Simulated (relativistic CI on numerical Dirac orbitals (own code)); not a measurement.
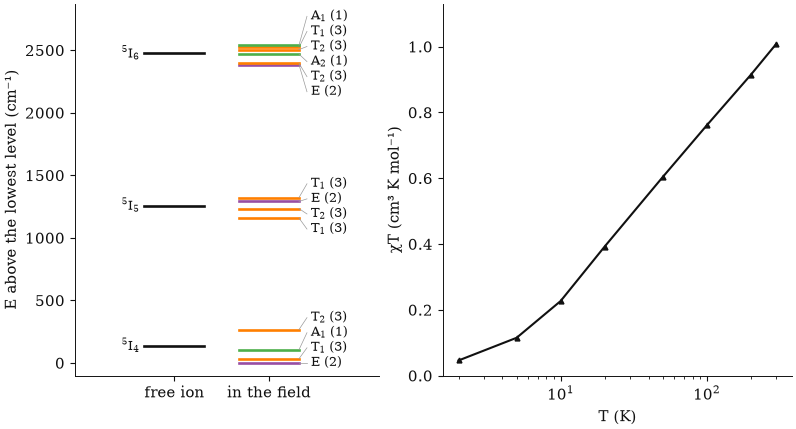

Levels and susceptibility of an f-shell ion of charge +2 in a field of Oh symmetry with B40 = −1,390, B60 = −290 cm⁻¹ (Wybourne parameters). Labels give the double-group representation and, in brackets, the degeneracy; the lowest 14 of 421 levels are drawn. Level of the calculation: Dirac CI, KLI exchange-only orbitals, Breit term, model QED, valence Slater integrals scaled by 0.7 (radial Dirac CI code). One open-shell configuration in a parametric field without covalency; powder susceptibility by Van Vleck's formula.

Q: Which ion is it? Describe its ground state.

A: Nd²⁺ (neodymium, Z = 60), 4f⁴. The free ion's lowest level is ⁵I₄. The ground level is E, a doublet, with total spin S = 1.98 and J = 4.02 (from expectation values). The next level lies at 33 cm⁻¹ (T₁). The field lowers the ground state by 136 cm⁻¹ against the free ion. χT is 0.0460 cm³ K mol⁻¹ at 2 K, 0.603 at 50 K and 1.01 at 300 K, an effective moment of 2.84 μB at room temperature.

Limits of the model: the configuration is the one typed, which at low charge need not be the free ion's ground configuration.
